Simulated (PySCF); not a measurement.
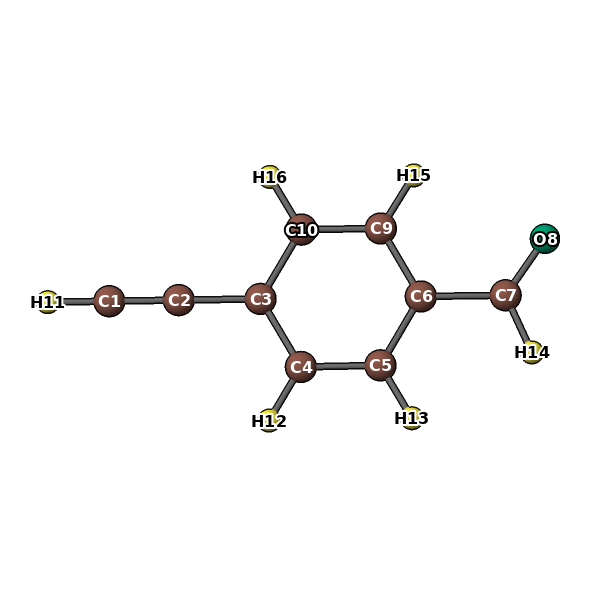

The questions are on isotropic NMR shieldings of the C atoms. The computed structure is the end point of a PBE0-D3(BJ)/def2-SVP optimisation. No frequency run is at hand to confirm it as a minimum. Method: GIAO PBE0/pcSseg-1 NMR shielding, non-relativistic, IEF-PCM acetone (PySCF 2.14.0).

List the isotropic NMR shieldings of the C atoms.

```
atom  σ (ppm)
  C1     90.7
  C2     97.7
  C3     51.1
  C4     43.7
  C5     43.7
  C6     45.3
  C7    −14.1
  C9     52.3
 C10     44.4
```

The PBE0/pcSseg-1 NMR shielding run behind this (16 atoms in its input) took 43 s (wall time) on one thread (processor not recorded).
